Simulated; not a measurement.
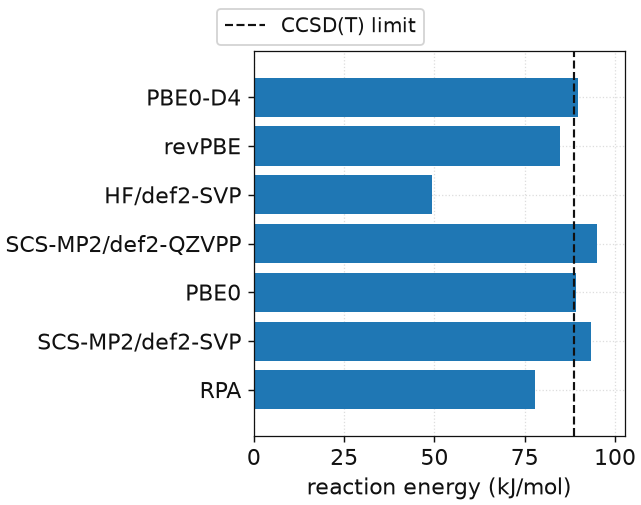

Electronic reaction energy of GeNH₄Cl ([NH2][GeH2][Cl]) + SiH₃ ([SiH3]) [doublet] → GeNH₃Cl ([NH][GeH2][Cl]) [doublet] + SiH₄ ([SiH4]) (SMILES in brackets) at several levels (functionals in def2-TZVPP unless a basis is named), isolated molecules at PBE0-D4 triple-zeta geometries, minima by their frequencies, no zero-point or thermal terms. The line is frozen-core CCSD(T) at the basis limit (MP2 extrapolated from triple and quadruple zeta, plus CCSD(T) less MP2 in a smaller set). RPA holds a correlation term that converges slowly with the basis, so part of the distance to the limit is basis error. No dispersion term is added to revPBE and PBE0. The distance of HF/def2-SVP, SCS-MP2/def2-QZVPP and SCS-MP2/def2-SVP to the limit includes basis error.

**What range do the values span, the line included?**

From 49.3 kJ/mol (HF/def2-SVP) to 95.1 kJ/mol (SCS-MP2/def2-QZVPP).

**Which level comes closest to the line (CCSD(T) limit), and which misses most?**

Closest PBE0 (89.1 kJ/mol), against 88.6 kJ/mol; farthest HF/def2-SVP (49.3 kJ/mol).

Known limits of this run: no scalar relativity up to krypton; outer-core shells are correlated without core-valence functions, which makes the correlated values less sure.
